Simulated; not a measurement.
## Single-point calculation, with input and output: PrCoO$_{3}$

The run: single-point calculation of PrCoO$_{3}$ (5 atoms in the cell). Method and program: DFT PBEsol+U, scalar-relativistic, plane waves, PAW, Ueff = 4 eV on Pr atom 1 f; Ueff = 4 eV on Co atom 2 d, spin-polarised.

The structure was built on a prototype by a generator; it need not be a known phase. The run did not end well. It belongs to a series of runs on one base structure; here: antiferromagnetic directions held. Figures and captions count atoms from 1; the log counts them from 0 in places.

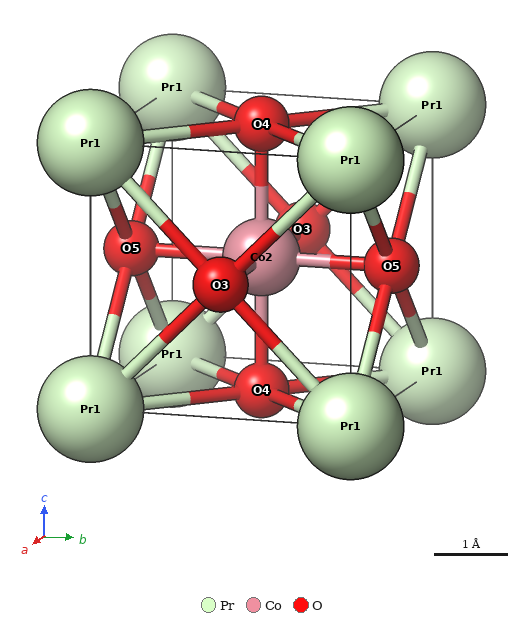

*The structure as given in the input (ball-and-stick view of the cell of the calculation, seen slightly off an axis; atoms are numbered from 1 in the order of the input).*

**Input file**
```yaml
crystal:
  lattice:
    - [3.77999645, 0.0, 0.0]
    - [0.0, 3.77999645, 0.0]
    - [0.0, 0.0, 3.77999645]
  atoms:
    - { symbol: Pr, position: [0.0, 0.0, 0.0], spin: 2.0 }
    - { symbol: Co, position: [0.5, 0.5, 0.5], spin: -4.0 }
    - { symbol: O, position: [0.0, 0.5, 0.5] }
    - { symbol: O, position: [0.5, 0.5, 0.0] }
    - { symbol: O, position: [0.5, 0.0, 0.5] }
basis:
  ecutwfc: 420
  ecutrho_ratio: 4
kpoints:
  mp_grid: { grid: [5, 5, 5] }
hamiltonian:
  xc: pbesol
  hubbard:
    sites:
      - { site: 0, l: f, u_eff: 4.0, starting_ns: [{ spin: up, occupation_matrix: s0up }, { spin: down, occupation_matrix: s0down }] }
      - { site: 1, l: d, u_eff: 4.0, starting_ns: [{ spin: up, occupation_matrix: s1up }, { spin: down, occupation_matrix: s1down }] }
    occupation_matrices:
      s0up:
        matrix:
          - [0.02, 0.0, 0.0, 0.0, 0.0, 0.0, 0.0]
          - [0.0, 0.02, 0.0, 0.0, 0.0, 0.0, 0.0]
          - [0.0, 0.0, 0.3673, 0.0, 0.0, 0.0, 0.45751]
          - [0.0, 0.0, 0.0, 0.02, 0.0, 0.0, 0.0]
          - [0.0, 0.0, 0.0, 0.0, 0.97, 0.0, 0.0]
          - [0.0, 0.0, 0.0, 0.0, 0.0, 0.02, 0.0]
          - [0.0, 0.0, 0.45751, 0.0, 0.0, 0.0, 0.6227]
      s0down:
        matrix:
          - [0.02, 0.0, 0.0, 0.0, 0.0, 0.0, 0.0]
          - [0.0, 0.02, 0.0, 0.0, 0.0, 0.0, 0.0]
          - [0.0, 0.0, 0.02, 0.0, 0.0, 0.0, 0.0]
          - [0.0, 0.0, 0.0, 0.02, 0.0, 0.0, 0.0]
          - [0.0, 0.0, 0.0, 0.0, 0.02, 0.0, 0.0]
          - [0.0, 0.0, 0.0, 0.0, 0.0, 0.02, 0.0]
          - [0.0, 0.0, 0.0, 0.0, 0.0, 0.0, 0.02]
      s1up:
        matrix:
          - [0.02, 0.0, 0.0, 0.0, 0.0]
          - [0.0, 0.02, 0.0, 0.0, 0.0]
          - [0.0, 0.0, 0.02, 0.0, 0.0]
          - [0.0, 0.0, 0.0, 0.02, 0.0]
          - [0.0, 0.0, 0.0, 0.0, 0.97]
      s1down:
        matrix:
          - [0.97, 0.0, 0.0, 0.0, 0.0]
          - [0.0, 0.97, 0.0, 0.0, 0.0]
          - [0.0, 0.0, 0.97, 0.0, 0.0]
          - [0.0, 0.0, 0.0, 0.97, 0.0]
          - [0.0, 0.0, 0.0, 0.0, 0.97]
    ns_hold: { iters: 8 }
scf:
  occupations: { method: gaussian, width: 0.05 }
  lower_state_search: "off"
  max_iter: 150
output:
  forces: true
  stress: true
  eigenvalues: true
  populations: true
  hubbard: { sites: [{ site: 0, l: f }, { site: 1, l: d }] }
magnetization:
  spin_polarized: true
  spin_locking: { lock_directions: true }
```

Run on 4 threads of Arm Neoverse V1, 24 GiB of memory available, shared host.

Launched with:
```bash
dft run input.yaml --threads 4 --pin off --max-ram 6144MiB --backend cpu --events-out ev --progress --plain --runs-dir out
```

**What the program printed**
```
Warning: crystal.symmetry: narrowed to the stabiliser of the occupation matrices — unitary ops 48 → 8; lowered by the specified shells (site 0, l: f), (site 1, l: d); largest admitted image defect 4.4e-16, smallest excluded 6.0e-1 — at a splitting's scale: the group the occupation matrices' own texture admits
Warning: output.stress: scf.convergence.dr2_threshold = 1e-7 eV (the SCF's general default) is looser than the 5e-10 eV advised for a printed stress (1e-10 eV for each atom of the cell: 5). What an SCF threshold leaves in a stress goes as its square root, and in the free energy as the threshold itself, and one threshold admits the most on a small cell: of the crystals measured, under no hybrid functional and no lock of the moments, on runs that ended without the residual-converged pass, on stresses that held no estimate of that error, the worst erred by over 100 MPa in a component at 1e-7 eV an atom and by under 5 at 1e-10. Set scf.convergence.dr2_threshold to 5e-10 eV or tighter. The threshold is an SCF's pass mark: one that does not reach it within its budget of iterations ends unconverged, or closes short of it on a stop that the run arms, and scf.convergence.dr2_threshold's page says what that costs each kind of run
Warning: output.stress: the lock of the moments that magnetization.spin_locking holds to the close lets an SCF meet its threshold on dr2 anywhere within the lock's freeze window, and the stress can move with the moments there: no threshold on dr2 bounds that. The window is the square root of the freeze energy over magnetization.spin_locking.lambda. Set magnetization.spin_locking.freeze_energy_tol to 1e-7 of magnetization.spin_locking.lambda or tighter (1e-7 eV at magnetization.spin_locking.lambda's default), and hold the SCF's own gates tight with it: the threshold on dr2 and, on a non-collinear run, whose gate on the magnetisation can be let go, scf.convergence.magnetization_residual_energy_tol, under 2e-7 eV over the cell's volume in cubic angstroms (a run under these bars is not thereby shown to hold its stress)
Pr: projections on atomic orbitals take those of the free atom [Kr 4d10] 4f3 5s2 5p6 5d0 6s2, of charge +0.00 (hamiltonian.pseudopotentials.projection_atoms); the dataset's partial waves leave at most 1.4e-3 of an orbital's norm unspanned inside its sphere
Co: projections on atomic orbitals take those of the free atom [Ne] 3s2 3p6 3d7 4s2, of charge +0.00 (hamiltonian.pseudopotentials.projection_atoms); the dataset's partial waves leave at most 1.4e-6 of an orbital's norm unspanned inside its sphere
O: projections on atomic orbitals take those of the free atom [He] 2s2 2p4, of charge +0.00 (hamiltonian.pseudopotentials.projection_atoms); the dataset's partial waves leave at most 1.9e-8 of an orbital's norm unspanned inside its sphere
Engine: dft, aarch64-unknown-linux-gnu
Pseudopotentials: kind: paw
Pseudopotential: Pr, paw, valence charge 13, recommended cutoff 420 eV (normal), Pr.paw
Pseudopotential: Co, paw, valence charge 17, recommended cutoff 420 eV (normal), Co.paw
Pseudopotential: O, paw, valence charge 6, recommended cutoff 420 eV (normal), O.paw
Functional definition: PBEsol
  exchange = pbesol_x
  correlation = pbesol_c
Crystal: 5 atoms, lattice volume = 54.010 Å³
Basis set: ecut = 420 eV, 1021 PW (Γ), exchange–correlation on 54×54×54 points (8 copies of the dense FFT grid, shifted against one another)
Bands: 33, of which v1, the nominal top of the filled ones, is band 24 counted from 1 (23 counted from 0)
Symmetry: 8 space group operations
k-points: 27 of 125
Non-local potential: Pr, projectors of the file, l = 0: 3, l = 1: 2, l = 2: 2, l = 3: 3
Non-local potential: Co, projectors of the file, l = 0: 3, l = 1: 2, l = 2: 3, l = 3: 1
Non-local potential: O, projectors of the file, l = 0: 2, l = 1: 2, l = 2: 1
PAW form: soft (Blöchl's): semilocal exchange-correlation on the pseudo side does not see the compensation charge
PAW frozen core: Pr, regenerated for the run's functional, and the local potential with it (the file was generated under x = pbe(κ = 0.804, μ = 0.2195149727645171), c = pbe(β = 0.06672455060314922))
PAW frozen core: Co, regenerated for the run's functional, and the local potential with it (the file was generated under x = pbe(κ = 0.804, μ = 0.2195149727645171), c = pbe(β = 0.06672455060314922))
PAW frozen core: O, regenerated for the run's functional, and the local potential with it (the file was generated under x = pbe(κ = 0.804, μ = 0.2195149727645171), c = pbe(β = 0.06672455060314922))
PAW one-centre angular grid: Pr, 590 points (default); XC on 64 Gauss nodes
PAW one-centre angular grid: Co, 590 points (default); XC on 64 Gauss nodes
PAW one-centre angular grid: O, 110 points (default); XC on 64 Gauss nodes
Initial density: superposition of atomic densities (chi_scale 0.1, normalization cell, long waves kept (reshape's long-wave potential 0.00 eV rms))
Starting moments: Σ|m| = 6 μB on 2 of 5 sites
Initial wavefunctions: pseudopotential atomic-orbital guess
Functional: x = pbesol(κ = 0.804, μ = 0.12345679012345678), c = pbesol(β = 0.046)
SCF iter   1: F=-13596.863089 eV  HF=-13616.171666 eV  |F-HF|=1.93e1  |Δ(HF+E_count)|=         —  Δρ=2.05e-1 (↑2.05e-1 ↓9.82e-2)  dr2=2.14e1  dr2_m=8.89e0  M=-0.400 μB ∫|m|=6.367 μB  β_m=0.30  ethr=3.10e-3  ⟨swp⟩=4.9  Hψ=6085  notcnv=0  defer=1
preconditioner: auto → Kerker (q_TF=auto, 2.675 Å⁻¹)  [metal: Δε(μ)=0.042 eV  Ē_g=9.710 eV  σ=0.050 eV  W_gap=0.44  n_scr=18 (ndim 8)  ℏωp=31.1 eV  f_vac=0.000  D(μ)=10.38/eV (n_scr^D=178)]
spin=Collinear: Kerker preconditioning applied to the charge; magnetization (m = ρ↑ − ρ↓) channel mixes plain (no charge-response kernel on spin).
SCF iter   2: F=-13615.277937 eV  HF=-13615.667546 eV  |F-HF|=3.90e-1  |Δ(HF+E_count)|=   5.04e-1  Δρ=7.19e-2 (↑7.19e-2 ↓6.23e-2)  dr2=9.03e-1  dr2_m=1.67e0  M=-1.168 μB ∫|m|=5.228 μB  β_m=0.33  ethr=3.10e-3  ⟨swp⟩=3.5  Hψ=4183  notcnv=0  defer=70
preconditioner: auto → Resta (q_TF=auto, 2.675 Å⁻¹)  ε∞=8.4  [insulator: Δε(μ)=0.068 eV  Ē_g=11.474 eV  σ=0.050 eV  W_gap=0.57  n_scr=18 (ndim 8)  ℏωp=31.1 eV  f_vac=0.000  D(μ)=1.98/eV (n_scr^D=18)  ε∞_Penn≈8.4]
spin=Collinear: Resta preconditioning applied to the charge; magnetization (m = ρ↑ − ρ↓) channel mixes plain (no charge-response kernel on spin).
SCF iter   3: F=-13615.759516 eV  HF=-13615.671167 eV  |F-HF|=8.83e-2  |Δ(HF+E_count)|=   3.62e-3  Δρ=4.37e-2 (↑4.05e-2 ↓4.37e-2)  dr2=3.31e-1  dr2_m=6.76e-1  M=-1.356 μB ∫|m|=5.442 μB  β_m=0.56  ethr=1.88e-3  ⟨swp⟩=3.4  Hψ=3467  notcnv=0  defer=87
SCF iter   4: F=-13615.229001 eV  HF=-13616.050507 eV  |F-HF|=8.22e-1  |Δ(HF+E_count)|=   3.79e-1  Δρ=3.94e-2 (↑3.94e-2 ↓1.56e-2)  dr2=8.30e-1  dr2_m=1.98e-1  M=-1.168 μB ∫|m|=5.295 μB  β_m=0.46  ethr=6.89e-4  ⟨swp⟩=4.1  Hψ=4215  notcnv=0  defer=85
SCF iter   5: F=-13615.771929 eV  HF=-13615.910640 eV  |F-HF|=1.39e-1  |Δ(HF+E_count)|=   1.40e-1  Δρ=1.02e-2 (↑1.02e-2 ↓8.28e-3)  dr2=1.26e-1  dr2_m=2.11e-2  M=-1.224 μB ∫|m|=5.383 μB  β_m=0.59  ethr=6.89e-4  ⟨swp⟩=2.9  Hψ=3335  notcnv=0  defer=93
SCF iter   6: F=-13615.873793 eV  HF=-13615.887452 eV  |F-HF|=1.37e-2  |Δ(HF+E_count)|=   2.32e-2  Δρ=6.61e-3 (↑6.61e-3 ↓3.74e-3)  dr2=1.72e-2  dr2_m=9.96e-3  M=-1.203 μB ∫|m|=5.304 μB  β_m=0.79  ethr=2.62e-4  ⟨swp⟩=3.3  Hψ=2983  notcnv=0  defer=103
SCF iter   7: F=-13615.883234 eV  HF=-13615.885423 eV  |F-HF|=2.19e-3  |Δ(HF+E_count)|=   2.03e-3  Δρ=1.86e-3 (↑1.86e-3 ↓1.63e-3)  dr2=2.60e-3  dr2_m=8.65e-4  M=-1.194 μB ∫|m|=5.287 μB  β_m=0.73  ethr=3.59e-5  ⟨swp⟩=2.7  Hψ=3233  notcnv=0  defer=99
SCF iter   8: F=-13615.884887 eV  HF=-13615.885033 eV  |F-HF|=1.46e-4  |Δ(HF+E_count)|=   3.90e-4  Δρ=4.58e-4 (↑4.58e-4 ↓2.88e-4)  dr2=1.94e-4  dr2_m=1.19e-5  M=-1.202 μB ∫|m|=5.293 μB  β_m=0.65  ethr=5.41e-6  ⟨swp⟩=2.1  Hψ=2579  notcnv=0  defer=97
SCF iter   9: F=-13615.884964 eV  HF=-13615.885001 eV  |F-HF|=3.63e-5  |Δ(HF+E_count)|=   3.22e-5  Δρ=2.42e-4 (↑2.42e-4 ↓1.54e-4)  dr2=5.63e-5  dr2_m=5.96e-6  M=-1.202 μB ∫|m|=5.292 μB  β_m=0.65  ethr=4.04e-7  ⟨swp⟩=2.1  Hψ=2544  notcnv=0  defer=97
Mixer restart at iter 9: flushing history
SCF iter  10: F=-13616.424684 eV  HF=-13615.885387 eV  |F-HF|=5.39e-1  |Δ(HF+E_count)|=         —  Δρ=2.49e-4 (↑2.49e-4 ↓1.94e-4)  dr2=7.31e-5  dr2_m=7.48e-6  M=-1.202 μB ∫|m|=5.292 μB  β_m=0.65  ethr=1.17e-7  ⟨swp⟩=1.0  Hψ=1728  notcnv=0  defer=97
SCF iter  11: F=-13616.432444 eV  HF=-13616.409327 eV  |F-HF|=2.31e-2  |Δ(HF+E_count)|=   5.24e-1  Δρ=2.13e-2 (↑2.13e-2 ↓4.90e-3)  dr2=1.57e-1  dr2_m=7.54e-2  M=-1.069 μB ∫|m|=5.142 μB  β_m=0.35  ethr=1.17e-7  ⟨swp⟩=3.6  Hψ=3838  notcnv=0  defer=97
[... 129 lines of further cycles ...]
SCF iter 141: F=-13616.639318 eV  HF=-13616.639316 eV  |F-HF|=2.07e-6  |Δ(HF+E_count)|=   4.17e-6  Δρ=8.21e-5 (↑8.21e-5 ↓1.95e-5)  dr2=7.39e-7  dr2_m=1.03e-6  M=-0.397 μB ∫|m|=4.572 μB  β_m=0.00  ethr=1.37e-9  ⟨swp⟩=2.0  Hψ=2528  notcnv=0  defer=104
SCF iter 142: F=-13616.639324 eV  HF=-13616.639321 eV  |F-HF|=3.01e-6  |Δ(HF+E_count)|=   5.18e-6  Δρ=9.89e-5 (↑9.89e-5 ↓2.39e-5)  dr2=1.06e-6  dr2_m=1.51e-6  M=-0.397 μB ∫|m|=4.571 μB  β_m=0.00  ethr=1.37e-9  ⟨swp⟩=2.1  Hψ=2679  notcnv=0  defer=104
SCF iter 143: F=-13616.639322 eV  HF=-13616.639319 eV  |F-HF|=2.48e-6  |Δ(HF+E_count)|=   2.34e-6  Δρ=8.99e-5 (↑8.99e-5 ↓2.17e-5)  dr2=8.86e-7  dr2_m=1.25e-6  M=-0.397 μB ∫|m|=4.571 μB  β_m=0.00  ethr=1.37e-9  ⟨swp⟩=1.7  Hψ=1815  notcnv=0  defer=104
SCF iter 144: F=-13616.639312 eV  HF=-13616.639310 eV  |F-HF|=2.05e-6  |Δ(HF+E_count)|=   9.38e-6  Δρ=8.16e-5 (↑8.16e-5 ↓1.90e-5)  dr2=7.35e-7  dr2_m=1.02e-6  M=-0.398 μB ∫|m|=4.572 μB  β_m=0.00  ethr=1.37e-9  ⟨swp⟩=2.1  Hψ=2983  notcnv=0  defer=104
SCF iter 145: F=-13616.639318 eV  HF=-13616.639316 eV  |F-HF|=2.08e-6  |Δ(HF+E_count)|=   6.68e-6  Δρ=8.23e-5 (↑8.23e-5 ↓1.97e-5)  dr2=7.40e-7  dr2_m=1.04e-6  M=-0.397 μB ∫|m|=4.572 μB  β_m=0.00  ethr=1.37e-9  ⟨swp⟩=2.0  Hψ=2920  notcnv=0  defer=104
SCF iter 146: F=-13616.639315 eV  HF=-13616.639314 eV  |F-HF|=1.91e-6  |Δ(HF+E_count)|=   2.81e-6  Δρ=7.89e-5 (↑7.89e-5 ↓1.80e-5)  dr2=6.78e-7  dr2_m=9.48e-7  M=-0.397 μB ∫|m|=4.572 μB  β_m=0.00  ethr=1.37e-9  ⟨swp⟩=2.0  Hψ=2114  notcnv=0  defer=104
SCF iter 147: F=-13616.639312 eV  HF=-13616.639310 eV  |F-HF|=2.06e-6  |Δ(HF+E_count)|=   3.97e-6  Δρ=8.20e-5 (↑8.20e-5 ↓1.90e-5)  dr2=7.41e-7  dr2_m=1.03e-6  M=-0.398 μB ∫|m|=4.572 μB  β_m=0.00  ethr=1.37e-9  ⟨swp⟩=2.0  Hψ=2502  notcnv=0  defer=104
SCF iter 148: F=-13616.639301 eV  HF=-13616.639296 eV  |F-HF|=5.52e-6  |Δ(HF+E_count)|=   1.41e-5  Δρ=1.34e-4 (↑1.34e-4 ↓3.19e-5)  dr2=1.92e-6  dr2_m=2.75e-6  M=-0.399 μB ∫|m|=4.573 μB  β_m=0.00  ethr=1.37e-9  ⟨swp⟩=7.4  Hψ=6797  notcnv=0  recentre
SCF iter 149: F=-13616.639319 eV  HF=-13616.639317 eV  |F-HF|=2.18e-6  |Δ(HF+E_count)|=   2.17e-5  Δρ=8.43e-5 (↑8.43e-5 ↓2.01e-5)  dr2=7.78e-7  dr2_m=1.09e-6  M=-0.397 μB ∫|m|=4.571 μB  β_m=0.00  ethr=1.37e-9  ⟨swp⟩=1.7  Hψ=5472  notcnv=0
SCF iter 150: F=-13616.639318 eV  HF=-13616.639316 eV  |F-HF|=2.08e-6  |Δ(HF+E_count)|=   8.37e-7  Δρ=8.23e-5 (↑8.23e-5 ↓1.96e-5)  dr2=7.41e-7  dr2_m=1.04e-6  M=-0.397 μB ∫|m|=4.572 μB  β_m=0.00  ethr=1.37e-9  ⟨swp⟩=1.0  Hψ=3686  notcnv=0
Occupation matrices written to [file]
Error: did not converge after 150 iterations: onsite_residual = 3.70e-6 (threshold 1.00e-7), under the density mixer `msr1`, which `scf.mixing.algorithm: auto` chose by the deck's other keys (type `scf.mixing.algorithm: msr1` to keep it); raise `scf.max_iter`, which need not help a stalled SCF, or adjust the mixing (`scf.mixing`) or, under a smearing, its width (`scf.occupations.width`, in either direction: another width is another result); this SCF holds its density and magnetisation to the symmetry operations that it keeps, and cannot end on a state that breaks one of them: if the state sought breaks one, re-run with `crystal.symmetry.detect: false`, without `crystal.symmetry.time_reversal: true`, on a non-collinear deck whose state breaks time reversal, with `crystal.symmetry.time_reversal: false` beside it (there exact exchange or a DFT+U term alone can polarise the run; a magnetic state wants starting moments), where the deck allows it (that run may end on another state, and need not converge either); this run sums exchange and correlation on more points than the dense box has (`basis.xc_grid`), where a deck that converges on the dense box may not converge: try another level (where the key is left out runs that use forces, runs that use the stress, dielectric runs by a finite field, finite-displacement phonons, runs of phonons.displacement_patterns under a GGA or a meta-GGA, phonons by method: dfpt, dielectric runs by the response, runs on support functions, runs on PAW files under a meta-GGA or a hybrid on one, runs at kind: all_electron or under a hybrid on a GGA, runs under a text's formulas of a gradient, and runs on PAW files that evaluate rPW86 or Becke's exchange or LYP's correlation can take a finer level, which can go by the root key accuracy; a number is taken as typed), or, where it is served, `1`, the dense box, on which forces and the stress change with where the atoms sit on the grid; a lower level also moves a field's Born charges, by the response (dielectric, § Limitations, in the input reference) or by a finite field; under a meta-GGA, try another mixer (`scf.mixing.algorithm: anderson` or `broyden`); mind that the stability of the state on which such a run converges can go unchecked at the default of `scf.lower_state_search`; see `basis.xc_grid`, Limitations — the other mixer that `auto` picks from is left to try (`scf.mixing.algorithm: broyden`); it can need more iterations, either can converge an SCF that the other leaves open, and the two can end on different states; the input reference at `scf.mixing.algorithm` says more, and from which start to try it
```

**What the run reported**

| quantity | value |
| --- | --- |
| outcome | not converged |
| space group (tolerance 0.01 Å) | Pm-3m (221) |
| wall time | 24 s (CPU time 92 s) |
| peak memory | 0.43 GiB |

The run did not converge: “did not converge after 150 iterations: onsite_residual = 3.70e-6 (threshold 1.00e-7), under the density mixer `msr1`, which `scf.mixing.algorithm: auto` chose by the deck's other keys (type `scf.mixing.algorithm: msr1` to keep it) …” Its last values are not results. Notes on the run: the SCF threshold is looser than advised for the printed stress; the occupation matrices lower the symmetry.
